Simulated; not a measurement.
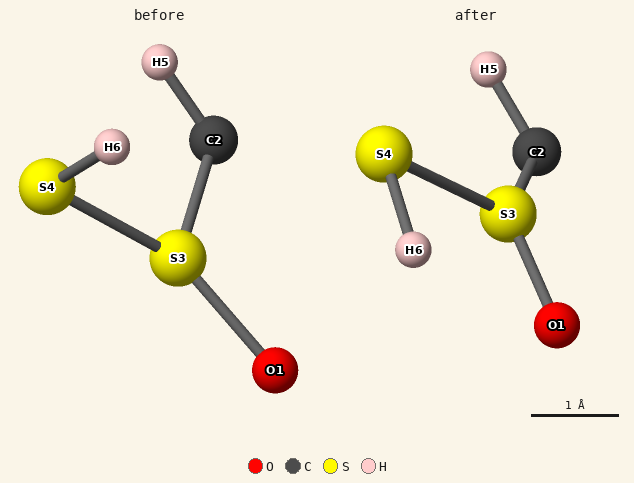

The structure of CH₂OS₂ before (left) and after (right) a relaxation, at one scale.

A ball-and-stick model, seen from a free direction.



Computed with an electronic-structure code, RKS PBE-D4/def2-SVP.

Input
```yaml
crystal:
  periodic: [false, false, false]
  atoms:
    - {symbol: O, position_ang: [-1.494014, -1.674526, -1.613913]}
    - {symbol: C, position_ang: [0.754863, -0.834279, 0.159908]}
    - {symbol: S, position_ang: [-0.577688, -0.393572, -0.947878]}
    - {symbol: S, position_ang: [-0.760385, 1.602287, -0.567491]}
    - {symbol: H, position_ang: [1.107247, 0.036480, 0.747739]}
    - {symbol: H, position_ang: [-1.714148, 1.528327, 0.380240]}
basis:
  gaussian: {orbitals: def2-SVP}
hamiltonian: {xc: pbe, dispersion: d4}
relax: {f_tol: 0.03, max_steps: 250}
```

Command:
```bash
dft run in.yaml --threads 2 --pin off --events-out ev --progress --plain --max-ram 4352MiB
```

**What changed between the two?**

After 19 accepted moves (25 points after the start) the energy has fallen by 54.0 kcal/mol. Largest force component: 6.2 eV/Å at the start, 0.0082 eV/Å at the end. The line search rejected the trial steps at points 3, 5, 15, 20, 22, 24 of the run, counted from 0. The forces were under the threshold at step 19 (counted from 0), but the run went on from there. H6 moves most after the best rigid fit: 1.21 Å. By element the largest moves are H 1.21 Å, O 0.76 Å, S 0.63 Å, C 0.35 Å. Among the contacts that change: O1–S3 1.710 → 1.491 Å, C2–S3 1.788 → 1.575 Å, S3–S4 2.040 → 2.252 Å, S4–H6 1.347 → 1.363 Å. Bond angles that change, for instance: O1–S3–S4 139.2° → 104.8°, C2–S3–S4 101.1° → 127.5°, O1–S3–C2 117.1° → 127.8°. Among other motions, groups turn about S3–S4 by about 75°.

Cost: the run behind this (6 atoms in its input) needed 31 s (wall time) on 2 threads of Arm Neoverse V2. The host was shared with other jobs. The program was a development build.
